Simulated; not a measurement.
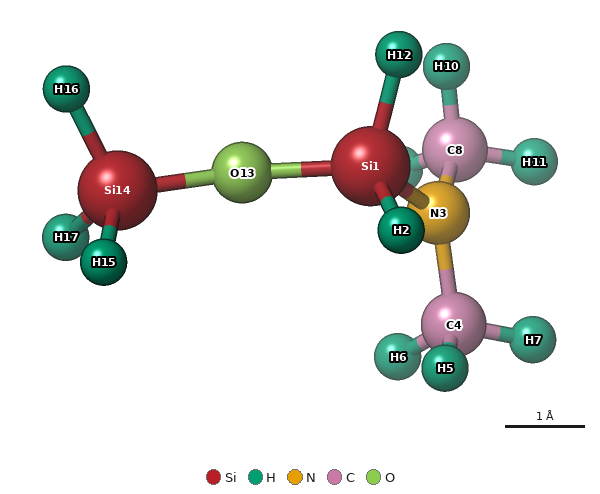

*The starting structure (ball-and-stick view, seen at a tilt; atoms are numbered from 1 in the order of the input).*

Bond lengths as drawn: C–H 1.08 to 1.09 Å, C–N 1.45 Å, H–Si 1.47 to 1.48 Å, N–Si 1.71 Å and O–Si 1.63 to 1.64 Å.

## Run report: C2H11NOSi2, molecular dynamics (part 1 of 2)

C2H11NOSi2, computed with RHF/6-31G*.

It belongs to a series of runs on one base structure; here: dynamics from the start. Figures and captions count atoms from 1; the log counts them from 0 in places.

## The input
```yaml
crystal:
  periodic: [false, false, false]
  atoms:
    - { symbol: Si, position_ang: [0.344661, -0.073293, 0.64465] }
    - { symbol: H, position_ang: [0.675391, -0.569124, 1.990749] }
    - { symbol: "N", position_ang: [1.802055, 0.042128, -0.242355] }
    - { symbol: C, position_ang: [2.836158, -0.967372, -0.150983] }
    - { symbol: H, position_ang: [2.736354, -1.533054, 0.767654] }
    - { symbol: H, position_ang: [2.800912, -1.668745, -0.98426] }
    - { symbol: H, position_ang: [3.819777, -0.504406, -0.147965] }
    - { symbol: C, position_ang: [1.927035, 0.886973, -1.412059] }
    - { symbol: H, position_ang: [1.83347, 0.321973, -2.33926] }
    - { symbol: H, position_ang: [1.163572, 1.655724, -1.409875] }
    - { symbol: H, position_ang: [2.895074, 1.382302, -1.42079] }
    - { symbol: H, position_ang: [-0.260463, 1.26618, 0.684] }
    - { symbol: O, position_ang: [-0.7618, -1.092556, 0.000551] }
    - { symbol: Si, position_ang: [-1.909187, -2.228417, -0.184804] }
    - { symbol: H, position_ang: [-1.934249, -3.135219, 0.979748] }
    - { symbol: H, position_ang: [-3.23477, -1.59678, -0.320157] }
    - { symbol: H, position_ang: [-1.63329, -3.021714, -1.396544] }
basis:
  gaussian: { orbitals: "6-31G*" }
hamiltonian:
  xc: hf
md:
  timestep: 0.5
  n_steps: 150
  ensemble: nve
  temperature: 1000.0
  initial_velocities: maxwell_boltzmann
  seed: 898621
  masses: [{ species: H, mass: 3.016 }]
```

Command:
```bash
dft run input.yaml --threads 2 --pin off --max-ram 3072MiB --backend cpu --events-out ev --progress --plain --runs-dir out
```

## Log
```
Engine: dft, x86_64-unknown-linux-gnu
Functional definition: HF
  exchange = exact_x
  correlation = 0
1354 factors; integrals over basis functions are off by at most 6.8e-4 eV
mean field evaluation 1: about -21475.8311 eV, gradient 4.2e1 eV
mean field evaluation 2: about -21475.9567 eV, gradient 4.2e1 eV
mean field evaluation 4: about -21480.0276 eV, gradient 4.5e0 eV
mean field evaluation 8: about -21480.0859 eV, gradient 2.2e-1 eV
mean field -21480.08609681 eV, -789.3786043324 hartree, gradient 1.5e-5 eV, S^2 0.000000; 0 other end points of the search recorded, 0 dependent functions left out
the calculation of the forces begins
reference -21480.08609681 eV, -789.3786043324 hartree; 33, 33 occupied and 87, 87 virtual orbitals, 1354 factors
md step     0: t =     0.00 fs  T =  1000.0 K  F+E_penalty+E_count = -21480.08609681 eV  E_kin = 1.938900 eV  conserved = -21478.14719682 eV  (34 SCF iters)
these checks for a lower state are left out or cut short: starts, cluster_reference, orbital_swaps, neighbouring_geometries, increment
1354 factors; integrals over basis functions are off by at most 6.8e-4 eV
mean field evaluation 16: about -21480.0639 eV, gradient 3.4e-4 eV
mean field -21480.06394478 eV, -789.3777902603 hartree, gradient 1.6e-5 eV, S^2 0.000000; 0 other end points of the search recorded, 0 dependent functions left out
the calculation of the forces begins
reference -21480.06394478 eV, -789.3777902603 hartree; 33, 33 occupied and 87, 87 virtual orbitals, 1354 factors
md step     1: t =     0.50 fs  T =   988.5 K  F+E_penalty+E_count = -21480.06394478 eV  E_kin = 1.916661 eV  conserved = -21478.14728332 eV  (32 SCF iters)
[... from here on the SCF iterations and repeated set-up lines of each step are left out, up to the last step ...]
md step     2: t =     1.00 fs  T =   954.3 K  F+E_penalty+E_count = -21479.99736663 eV  E_kin = 1.850348 eV  conserved = -21478.14701909 eV  (32 SCF iters)
md step     3: t =     1.50 fs  T =   900.1 K  F+E_penalty+E_count = -21479.89156688 eV  E_kin = 1.745211 eV  conserved = -21478.14635578 eV  (32 SCF iters)
md step     4: t =     2.00 fs  T =   831.7 K  F+E_penalty+E_count = -21479.75786910 eV  E_kin = 1.612527 eV  conserved = -21478.14534251 eV  (32 SCF iters)
md step     5: t =     2.50 fs  T =   757.5 K  F+E_penalty+E_count = -21479.61278546 eV  E_kin = 1.468625 eV  conserved = -21478.14416053 eV  (32 SCF iters)
md step     6: t =     3.00 fs  T =   687.0 K  F+E_penalty+E_count = -21479.47512603 eV  E_kin = 1.332028 eV  conserved = -21478.14309840 eV  (32 SCF iters)
md step     7: t =     3.50 fs  T =   628.8 K  F+E_penalty+E_count = -21479.36158631 eV  E_kin = 1.219139 eV  conserved = -21478.14244761 eV  (33 SCF iters)
md step     8: t =     4.00 fs  T =   588.0 K  F+E_penalty+E_count = -21479.28237097 eV  E_kin = 1.140005 eV  conserved = -21478.14236578 eV  (33 SCF iters)
md step     9: t =     4.50 fs  T =   565.3 K  F+E_penalty+E_count = -21479.23884365 eV  E_kin = 1.096047 eV  conserved = -21478.14279691 eV  (33 SCF iters)
md step    10: t =     5.00 fs  T =   557.4 K  F+E_penalty+E_count = -21479.22432310 eV  E_kin = 1.080808 eV  conserved = -21478.14351467 eV  (33 SCF iters)
md step    11: t =     5.50 fs  T =   558.7 K  F+E_penalty+E_count = -21479.22743218 eV  E_kin = 1.083184 eV  conserved = -21478.14424792 eV  (33 SCF iters)
md step    12: t =     6.00 fs  T =   562.9 K  F+E_penalty+E_count = -21479.23619741 eV  E_kin = 1.091400 eV  conserved = -21478.14479763 eV  (33 SCF iters)
md step    13: t =     6.50 fs  T =   565.3 K  F+E_penalty+E_count = -21479.24116951 eV  E_kin = 1.096086 eV  conserved = -21478.14508362 eV  (32 SCF iters)
md step    14: t =     7.00 fs  T =   563.0 K  F+E_penalty+E_count = -21479.23681665 eV  E_kin = 1.091693 eV  conserved = -21478.14512404 eV  (32 SCF iters)
md step    15: t =     7.50 fs  T =   555.2 K  F+E_penalty+E_count = -21479.22142014 eV  E_kin = 1.076433 eV  conserved = -21478.14498709 eV  (32 SCF iters)
md step    16: t =     8.00 fs  T =   542.3 K  F+E_penalty+E_count = -21479.19614473 eV  E_kin = 1.051394 eV  conserved = -21478.14475119 eV  (32 SCF iters)
md step    17: t =     8.50 fs  T =   525.8 K  F+E_penalty+E_count = -21479.16389421 eV  E_kin = 1.019414 eV  conserved = -21478.14448032 eV  (32 SCF iters)
md step    18: t =     9.00 fs  T =   507.6 K  F+E_penalty+E_count = -21479.12832146 eV  E_kin = 0.984102 eV  conserved = -21478.14421945 eV  (32 SCF iters)
md step    19: t =     9.50 fs  T =   489.5 K  F+E_penalty+E_count = -21479.09311078 eV  E_kin = 0.949116 eV  conserved = -21478.14399439 eV  (32 SCF iters)
md step    20: t =    10.00 fs  T =   473.3 K  F+E_penalty+E_count = -21479.06153100 eV  E_kin = 0.917713 eV  conserved = -21478.14381826 eV  (34 SCF iters)
md step    21: t =    10.50 fs  T =   460.3 K  F+E_penalty+E_count = -21479.03619313 eV  E_kin = 0.892498 eV  conserved = -21478.14369549 eV  (33 SCF iters)
md step    22: t =    11.00 fs  T =   451.5 K  F+E_penalty+E_count = -21479.01895165 eV  E_kin = 0.875327 eV  conserved = -21478.14362446 eV  (33 SCF iters)
md step    23: t =    11.50 fs  T =   447.3 K  F+E_penalty+E_count = -21479.01090146 eV  E_kin = 0.867301 eV  conserved = -21478.14360004 eV  (33 SCF iters)
md step    24: t =    12.00 fs  T =   448.1 K  F+E_penalty+E_count = -21479.01243475 eV  E_kin = 0.868819 eV  conserved = -21478.14361598 eV  (33 SCF iters)
md step    25: t =    12.50 fs  T =   453.7 K  F+E_penalty+E_count = -21479.02332861 eV  E_kin = 0.879664 eV  conserved = -21478.14366481 eV  (33 SCF iters)
md step    26: t =    13.00 fs  T =   463.7 K  F+E_penalty+E_count = -21479.04284621 eV  E_kin = 0.899106 eV  conserved = -21478.14374054 eV  (33 SCF iters)
md step    27: t =    13.50 fs  T =   477.6 K  F+E_penalty+E_count = -21479.06982726 eV  E_kin = 0.925988 eV  conserved = -21478.14383939 eV  (33 SCF iters)
md step    28: t =    14.00 fs  T =   494.5 K  F+E_penalty+E_count = -21479.10275215 eV  E_kin = 0.958792 eV  conserved = -21478.14395997 eV  (33 SCF iters)
md step    29: t =    14.50 fs  T =   513.5 K  F+E_penalty+E_count = -21479.13976995 eV  E_kin = 0.995667 eV  conserved = -21478.14410339 eV  (33 SCF iters)
md step    30: t =    15.00 fs  T =   533.5 K  F+E_penalty+E_count = -21479.17869050 eV  E_kin = 1.034417 eV  conserved = -21478.14427393 eV  (32 SCF iters)
md step    31: t =    15.50 fs  T =   553.1 K  F+E_penalty+E_count = -21479.21695041 eV  E_kin = 1.072476 eV  conserved = -21478.14447410 eV  (32 SCF iters)
md step    32: t =    16.00 fs  T =   570.9 K  F+E_penalty+E_count = -21479.25159837 eV  E_kin = 1.106896 eV  conserved = -21478.14470255 eV  (32 SCF iters)
md step    33: t =    16.50 fs  T =   585.1 K  F+E_penalty+E_count = -21479.27935223 eV  E_kin = 1.134406 eV  conserved = -21478.14494673 eV  (32 SCF iters)
md step    34: t =    17.00 fs  T =   594.0 K  F+E_penalty+E_count = -21479.29681975 eV  E_kin = 1.151641 eV  conserved = -21478.14517875 eV  (32 SCF iters)
md step    35: t =    17.50 fs  T =   596.0 K  F+E_penalty+E_count = -21479.30096386 eV  E_kin = 1.155615 eV  conserved = -21478.14534884 eV  (32 SCF iters)
md step    36: t =    18.00 fs  T =   590.3 K  F+E_penalty+E_count = -21479.28987360 eV  E_kin = 1.144485 eV  conserved = -21478.14538842 eV  (32 SCF iters)
md step    37: t =    18.50 fs  T =   576.9 K  F+E_penalty+E_count = -21479.26378293 eV  E_kin = 1.118557 eV  conserved = -21478.14522632 eV  (32 SCF iters)
md step    38: t =    19.00 fs  T =   557.7 K  F+E_penalty+E_count = -21479.22608316 eV  E_kin = 1.081264 eV  conserved = -21478.14481963 eV  (32 SCF iters)
md step    39: t =    19.50 fs  T =   536.2 K  F+E_penalty+E_count = -21479.18384386 eV  E_kin = 1.039645 eV  conserved = -21478.14419849 eV  (32 SCF iters)
md step    40: t =    20.00 fs  T =   517.7 K  F+E_penalty+E_count = -21479.14722143 eV  E_kin = 1.003727 eV  conserved = -21478.14349437 eV  (33 SCF iters)
md step    41: t =    20.50 fs  T =   507.7 K  F+E_penalty+E_count = -21479.12737479 eV  E_kin = 0.984453 eV  conserved = -21478.14292137 eV  (35 SCF iters)
md step    42: t =    21.00 fs  T =   510.9 K  F+E_penalty+E_count = -21479.13320822 eV  E_kin = 0.990511 eV  conserved = -21478.14269739 eV  (33 SCF iters)
md step    43: t =    21.50 fs  T =   528.8 K  F+E_penalty+E_count = -21479.16813815 eV  E_kin = 1.025205 eV  conserved = -21478.14293360 eV  (33 SCF iters)
md step    44: t =    22.00 fs  T =   559.5 K  F+E_penalty+E_count = -21479.22846359 eV  E_kin = 1.084896 eV  conserved = -21478.14356787 eV  (32 SCF iters)
md step    45: t =    22.50 fs  T =   598.2 K  F+E_penalty+E_count = -21479.30427330 eV  E_kin = 1.159875 eV  conserved = -21478.14439812 eV  (32 SCF iters)
md step    46: t =    23.00 fs  T =   638.1 K  F+E_penalty+E_count = -21479.38246037 eV  E_kin = 1.237279 eV  conserved = -21478.14518089 eV  (32 SCF iters)
md step    47: t =    23.50 fs  T =   672.9 K  F+E_penalty+E_count = -21479.45039828 eV  E_kin = 1.304665 eV  conserved = -21478.14573294 eV  (32 SCF iters)
md step    48: t =    24.00 fs  T =   697.7 K  F+E_penalty+E_count = -21479.49878741 eV  E_kin = 1.352808 eV  conserved = -21478.14597943 eV  (32 SCF iters)
md step    49: t =    24.50 fs  T =   710.2 K  F+E_penalty+E_count = -21479.52293514 eV  E_kin = 1.376995 eV  conserved = -21478.14593976 eV  (32 SCF iters)
md step    50: t =    25.00 fs  T =   710.1 K  F+E_penalty+E_count = -21479.52259397 eV  E_kin = 1.376905 eV  conserved = -21478.14568874 eV  (32 SCF iters)
md step    51: t =    25.50 fs  T =   699.2 K  F+E_penalty+E_count = -21479.50091670 eV  E_kin = 1.355602 eV  conserved = -21478.14531519 eV  (32 SCF iters)
md step    52: t =    26.00 fs  T =   679.9 K  F+E_penalty+E_count = -21479.46312910 eV  E_kin = 1.318230 eV  conserved = -21478.14489919 eV  (32 SCF iters)
md step    53: t =    26.50 fs  T =   655.4 K  F+E_penalty+E_count = -21479.41531085 eV  E_kin = 1.270814 eV  conserved = -21478.14449728 eV  (33 SCF iters)
md step    54: t =    27.00 fs  T =   628.9 K  F+E_penalty+E_count = -21479.36348462 eV  E_kin = 1.219340 eV  conserved = -21478.14414434 eV  (33 SCF iters)
md step    55: t =    27.50 fs  T =   603.0 K  F+E_penalty+E_count = -21479.31303614 eV  E_kin = 1.169179 eV  conserved = -21478.14385700 eV  (33 SCF iters)
md step    56: t =    28.00 fs  T =   580.1 K  F+E_penalty+E_count = -21479.26841698 eV  E_kin = 1.124778 eV  conserved = -21478.14363878 eV  (33 SCF iters)
md step    57: t =    28.50 fs  T =   561.9 K  F+E_penalty+E_count = -21479.23304688 eV  E_kin = 1.089560 eV  conserved = -21478.14348648 eV  (33 SCF iters)
md step    58: t =    29.00 fs  T =   549.8 K  F+E_penalty+E_count = -21479.20932847 eV  E_kin = 1.065933 eV  conserved = -21478.14339527 eV  (34 SCF iters)
md step    59: t =    29.50 fs  T =   544.3 K  F+E_penalty+E_count = -21479.19870447 eV  E_kin = 1.055343 eV  conserved = -21478.14336135 eV  (34 SCF iters)
md step    60: t =    30.00 fs  T =   545.8 K  F+E_penalty+E_count = -21479.20171169 eV  E_kin = 1.058330 eV  conserved = -21478.14338196 eV  (33 SCF iters)
md step    61: t =    30.50 fs  T =   554.2 K  F+E_penalty+E_count = -21479.21801431 eV  E_kin = 1.074557 eV  conserved = -21478.14345731 eV  (33 SCF iters)
md step    62: t =    31.00 fs  T =   568.8 K  F+E_penalty+E_count = -21479.24640810 eV  E_kin = 1.102819 eV  conserved = -21478.14358861 eV  (33 SCF iters)
md step    63: t =    31.50 fs  T =   588.5 K  F+E_penalty+E_count = -21479.28481152 eV  E_kin = 1.141035 eV  conserved = -21478.14377676 eV  (35 SCF iters)
md step    64: t =    32.00 fs  T =   611.8 K  F+E_penalty+E_count = -21479.33026475 eV  E_kin = 1.186244 eV  conserved = -21478.14402076 eV  (34 SCF iters)
md step    65: t =    32.50 fs  T =   636.8 K  F+E_penalty+E_count = -21479.37896700 eV  E_kin = 1.234652 eV  conserved = -21478.14431506 eV  (33 SCF iters)
md step    66: t =    33.00 fs  T =   661.1 K  F+E_penalty+E_count = -21479.42639233 eV  E_kin = 1.281746 eV  conserved = -21478.14464584 eV  (33 SCF iters)
md step    67: t =    33.50 fs  T =   682.1 K  F+E_penalty+E_count = -21479.46753427 eV  E_kin = 1.322547 eV  conserved = -21478.14498749 eV  (33 SCF iters)
md step    68: t =    34.00 fs  T =   697.3 K  F+E_penalty+E_count = -21479.49733010 eV  E_kin = 1.352030 eV  conserved = -21478.14530049 eV  (32 SCF iters)
md step    69: t =    34.50 fs  T =   704.4 K  F+E_penalty+E_count = -21479.51129689 eV  E_kin = 1.365767 eV  conserved = -21478.14553022 eV  (32 SCF iters)
md step    70: t =    35.00 fs  T =   701.8 K  F+E_penalty+E_count = -21479.50636776 eV  E_kin = 1.360752 eV  conserved = -21478.14561618 eV  (32 SCF iters)
md step    71: t =    35.50 fs  T =   689.2 K  F+E_penalty+E_count = -21479.48180017 eV  E_kin = 1.336294 eV  conserved = -21478.14550629 eV  (32 SCF iters)
md step    72: t =    36.00 fs  T =   667.8 K  F+E_penalty+E_count = -21479.43990200 eV  E_kin = 1.294717 eV  conserved = -21478.14518491 eV  (33 SCF iters)
md step    73: t =    36.50 fs  T =   640.3 K  F+E_penalty+E_count = -21479.38618048 eV  E_kin = 1.241482 eV  conserved = -21478.14469897 eV  (33 SCF iters)
md step    74: t =    37.00 fs  T =   610.9 K  F+E_penalty+E_count = -21479.32854301 eV  E_kin = 1.184378 eV  conserved = -21478.14416534 eV  (34 SCF iters)
md step    75: t =    37.50 fs  T =   583.7 K  F+E_penalty+E_count = -21479.27546163 eV  E_kin = 1.131717 eV  conserved = -21478.14374474 eV  (33 SCF iters)
md step    76: t =    38.00 fs  T =   562.2 K  F+E_penalty+E_count = -21479.23353571 eV  E_kin = 1.089959 eV  conserved = -21478.14357683 eV  (33 SCF iters)
md step    77: t =    38.50 fs  T =   547.6 K  F+E_penalty+E_count = -21479.20540370 eV  E_kin = 1.061690 eV  conserved = -21478.14371363 eV  (34 SCF iters)
md step    78: t =    39.00 fs  T =   538.9 K  F+E_penalty+E_count = -21479.18899136 eV  E_kin = 1.044905 eV  conserved = -21478.14408671 eV  (33 SCF iters)
md step    79: t =    39.50 fs  T =   533.3 K  F+E_penalty+E_count = -21479.17852520 eV  E_kin = 1.033980 eV  conserved = -21478.14454471 eV  (33 SCF iters)
md step    80: t =    40.00 fs  T =   527.1 K  F+E_penalty+E_count = -21479.16681901 eV  E_kin = 1.021898 eV  conserved = -21478.14492103 eV  (33 SCF iters)
md step    81: t =    40.50 fs  T =   517.1 K  F+E_penalty+E_count = -21479.14779692 eV  E_kin = 1.002694 eV  conserved = -21478.14510332 eV  (34 SCF iters)
md step    82: t =    41.00 fs  T =   501.9 K  F+E_penalty+E_count = -21479.11825130 eV  E_kin = 0.973191 eV  conserved = -21478.14506063 eV  (34 SCF iters)
md step    83: t =    41.50 fs  T =   481.5 K  F+E_penalty+E_count = -21479.07838752 eV  E_kin = 0.933554 eV  conserved = -21478.14483400 eV  (33 SCF iters)
md step    84: t =    42.00 fs  T =   457.4 K  F+E_penalty+E_count = -21479.03127257 eV  E_kin = 0.886768 eV  conserved = -21478.14450428 eV  (33 SCF iters)
md step    85: t =    42.50 fs  T =   431.9 K  F+E_penalty+E_count = -21478.98164417 eV  E_kin = 0.837484 eV  conserved = -21478.14416020 eV  (36 SCF iters)
md step    86: t =    43.00 fs  T =   407.8 K  F+E_penalty+E_count = -21478.93457702 eV  E_kin = 0.790706 eV  conserved = -21478.14387098 eV  (33 SCF iters)
md step    87: t =    43.50 fs  T =   387.2 K  F+E_penalty+E_count = -21478.89439712 eV  E_kin = 0.750720 eV  conserved = -21478.14367687 eV  (34 SCF iters)
md step    88: t =    44.00 fs  T =   371.6 K  F+E_penalty+E_count = -21478.86403366 eV  E_kin = 0.720446 eV  conserved = -21478.14358723 eV  (33 SCF iters)
md step    89: t =    44.50 fs  T =   361.7 K  F+E_penalty+E_count = -21478.84484163 eV  E_kin = 0.701255 eV  conserved = -21478.14358675 eV  (33 SCF iters)
md step    90: t =    45.00 fs  T =   357.5 K  F+E_penalty+E_count = -21478.83680212 eV  E_kin = 0.693155 eV  conserved = -21478.14364718 eV  (34 SCF iters)
md step    91: t =    45.50 fs  T =   358.6 K  F+E_penalty+E_count = -21478.83893690 eV  E_kin = 0.695199 eV  conserved = -21478.14373752 eV  (33 SCF iters)
md step    92: t =    46.00 fs  T =   364.1 K  F+E_penalty+E_count = -21478.84977257 eV  E_kin = 0.705939 eV  conserved = -21478.14383358 eV  (33 SCF iters)
md step    93: t =    46.50 fs  T =   373.3 K  F+E_penalty+E_count = -21478.86771907 eV  E_kin = 0.723798 eV  conserved = -21478.14392089 eV  (34 SCF iters)
md step    94: t =    47.00 fs  T =   385.4 K  F+E_penalty+E_count = -21478.89129785 eV  E_kin = 0.747302 eV  conserved = -21478.14399612 eV  (33 SCF iters)
md step    95: t =    47.50 fs  T =   399.8 K  F+E_penalty+E_count = -21478.91920839 eV  E_kin = 0.775145 eV  conserved = -21478.14406371 eV  (34 SCF iters)
md step    96: t =    48.00 fs  T =   415.8 K  F+E_penalty+E_count = -21478.95027344 eV  E_kin = 0.806141 eV  conserved = -21478.14413224 eV  (33 SCF iters)
md step    97: t =    48.50 fs  T =   432.8 K  F+E_penalty+E_count = -21478.98331937 eV  E_kin = 0.839109 eV  conserved = -21478.14421007 eV  (33 SCF iters)
md step    98: t =    49.00 fs  T =   450.1 K  F+E_penalty+E_count = -21479.01705263 eV  E_kin = 0.872749 eV  conserved = -21478.14430325 eV  (33 SCF iters)
md step    99: t =    49.50 fs  T =   467.1 K  F+E_penalty+E_count = -21479.04997626 eV  E_kin = 0.905564 eV  conserved = -21478.14441248 eV  (33 SCF iters)
md step   100: t =    50.00 fs  T =   482.7 K  F+E_penalty+E_count = -21479.08038338 eV  E_kin = 0.935851 eV  conserved = -21478.14453248 eV  (32 SCF iters)
md step   101: t =    50.50 fs  T =   496.1 K  F+E_penalty+E_count = -21479.10644631 eV  E_kin = 0.961796 eV  conserved = -21478.14465058 eV  (32 SCF iters)
md step   102: t =    51.00 fs  T =   506.3 K  F+E_penalty+E_count = -21479.12641387 eV  E_kin = 0.981666 eV  conserved = -21478.14474779 eV  (33 SCF iters)
md step   103: t =    51.50 fs  T =   512.7 K  F+E_penalty+E_count = -21479.13890578 eV  E_kin = 0.994105 eV  conserved = -21478.14480066 eV  (32 SCF iters)
md step   104: t =    52.00 fs  T =   515.0 K  F+E_penalty+E_count = -21479.14326601 eV  E_kin = 0.998480 eV  conserved = -21478.14478639 eV  (32 SCF iters)
md step   105: t =    52.50 fs  T =   513.3 K  F+E_penalty+E_count = -21479.13989129 eV  E_kin = 0.995199 eV  conserved = -21478.14469199 eV  (33 SCF iters)
md step   106: t =    53.00 fs  T =   508.5 K  F+E_penalty+E_count = -21479.13040464 eV  E_kin = 0.985881 eV  conserved = -21478.14452387 eV  (32 SCF iters)
md step   107: t =    53.50 fs  T =   501.9 K  F+E_penalty+E_count = -21479.11753359 eV  E_kin = 0.973220 eV  conserved = -21478.14431383 eV  (35 SCF iters)
md step   108: t =    54.00 fs  T =   495.4 K  F+E_penalty+E_count = -21479.10461111 eV  E_kin = 0.960495 eV  conserved = -21478.14411581 eV  (33 SCF iters)
md step   109: t =    54.50 fs  T =   490.4 K  F+E_penalty+E_count = -21479.09475818 eV  E_kin = 0.950770 eV  conserved = -21478.14398822 eV  (33 SCF iters)
md step   110: t =    55.00 fs  T =   487.9 K  F+E_penalty+E_count = -21479.09000098 eV  E_kin = 0.946029 eV  conserved = -21478.14397231 eV  (33 SCF iters)
md step   111: t =    55.50 fs  T =   488.2 K  F+E_penalty+E_count = -21479.09067544 eV  E_kin = 0.946608 eV  conserved = -21478.14406745 eV  (33 SCF iters)
md step   112: t =    56.00 fs  T =   490.6 K  F+E_penalty+E_count = -21479.09543679 eV  E_kin = 0.951207 eV  conserved = -21478.14422933 eV  (33 SCF iters)
md step   113: t =    56.50 fs  T =   493.9 K  F+E_penalty+E_count = -21479.10192077 eV  E_kin = 0.957534 eV  conserved = -21478.14438670 eV  (33 SCF iters)
md step   114: t =    57.00 fs  T =   496.8 K  F+E_penalty+E_count = -21479.10780356 eV  E_kin = 0.963333 eV  conserved = -21478.14447100 eV  (32 SCF iters)
```

Timing: the run behind this (17 atoms in its input) needed 6.4 min of wall time on 2 threads of Intel Xeon Platinum 8488C (Sapphire Rapids), with a peak memory of 0.31 GiB. The host was shared, and the program was a development build.
